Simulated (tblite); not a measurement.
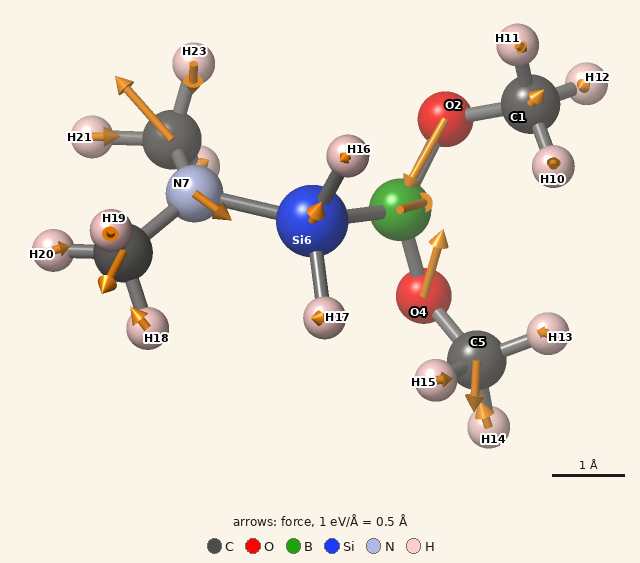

Starting geometry of C₄H₁₄BNO₂Si with the computed forces as orange arrows. A ball-and-stick model, seen at a tilt.

Method: GFN2-xTB geometry optimisation, gas phase in tblite 0.8.0. 

Question: What follows when this structure is relaxed?

Answer: It isn't relaxed: the largest force vector, on a C atom, is 2.44 eV/Å. The final displacements have little in common with the starting forces (cosine between the two patterns 0.14). Over 128 geometry steps the energy falls by 2.123 eV. An H atom moves most after the best rigid fit: 1.32 Å. By element the largest moves are H 1.32 Å, O 1.14 Å, B 0.81 Å, Si 0.52 Å, C 0.50 Å, N 0.46 Å. Among the contacts that change: B–O 1.471 → 1.356 Å, B–O 1.453 → 1.359 Å, B–Si 1.935 → 1.972 Å, C–N 1.408 → 1.443 Å. Among the angles between lasting bonds that change: B–O–C 112.4° → 125.5°, B–Si–H 106.4° → 117.8°, C–O–B 111.9° → 123.2°. Among other motions, groups turn about B–O by about 90°, B–O by about 70°, C–O by about 60°.

Timing: the GFN2-xTB geometry optimisation behind this (23 atoms in its input) took 1.3 s of wall time on one thread of Arm Neoverse V1, with a peak memory of 0.18 GiB. The host was shared with other jobs, which can slow a run.
